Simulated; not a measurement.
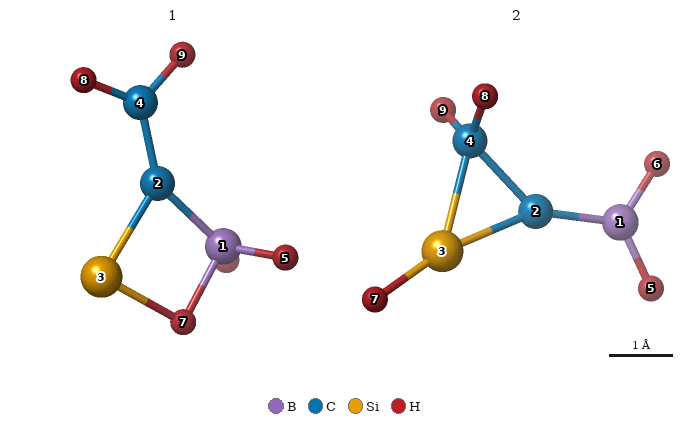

Two geometries of C₂H₅BSi, drawn at one scale. One is the start of a relaxation, the other its converged end. Style: ball-and-stick. Shown at a tilt.

Theory: RKS PBE0-D4/def2-TZVP. Settings: force threshold 0.005 eV/Å; at most 200 steps.

**Which geometry has the lower energy?**

Structure 1 is the relaxed one. The atom that moves furthest after the best rigid fit is H7 (2.75 Å). Largest moves by element: H 2.75 Å, B 0.97 Å, C 0.75 Å, Si 0.41 Å. Near-neighbour distances that change, for instance: B1–H7 4.514 → 1.427 Å, Si3–C4 1.879 → 2.899 Å, B1–Si3 3.157 → 2.268 Å, C2–C4 1.579 → 1.335 Å. New bonds form: B1–H7 (4.51 → 1.43 Å). Bonds break: Si3–C4 (1.88 → 2.90 Å). Bond angles that change, for instance: C2–Si3–H7 168.5° → 81.9°, B1–C2–Si3 151.9° → 83.9°, Si3–C2–C4 67.8° → 132.6°. Groups turn about B1–C2 by about 90°. Over 38 accepted moves (41 points after the start) the energy falls by 131.7 kJ/mol. The largest force component goes from 2.5 to 0.0042 eV/Å. The line search rejected the trial steps at points 5, 22, 35 of the run. The run took 2.3 min on 2 threads of Arm Neoverse V2 (shared host).
